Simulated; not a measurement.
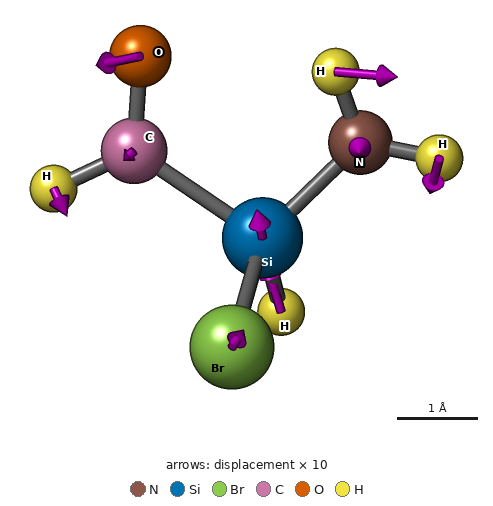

This is a relaxation of CH$_{4}$BrNOSi. The starting structure is drawn; purple arrows show the displacements, 10 times their true length. The two geometries are superimposed by the best rigid fit.

A ball-and-stick model, seen face on.

The start comes from PBE-D4/def2-SVP.

All numbers below come from RKS PBE0-D4/def2-TZVP. Settings: force threshold 0.005 eV/Å; at most 150 steps.

> What did the optimiser do to the structure, and how much energy did it gain?

The energy falls by 5.91 kJ/mol in 9 accepted moves (11 points after the start). The largest force component goes from 0.99 to 0.0045 eV/Å. The line search rejected the trial steps at points 2, 9 of the run, counted from 0. The largest moves after the best rigid fit, 0.089 Å, are those of O and H atoms. By element the largest moves are H 0.089 Å, O 0.089 Å, N 0.049 Å, Si 0.045 Å, Br 0.036 Å, C 0.020 Å. Some distances before and after: Br–Si 2.274 → 2.241 Å, N–Si 1.715 → 1.687 Å, C–H 1.135 → 1.114 Å, C–Si 1.941 → 1.920 Å. Bond angles that change, for instance: Si–N–H 114.7° → 118.2°, N–Si–C 101.7° → 104.5°, C–Si–H 117.2° → 115.0°. The run took 53 s on 4 threads of Arm Neoverse V1, with other jobs on the host.
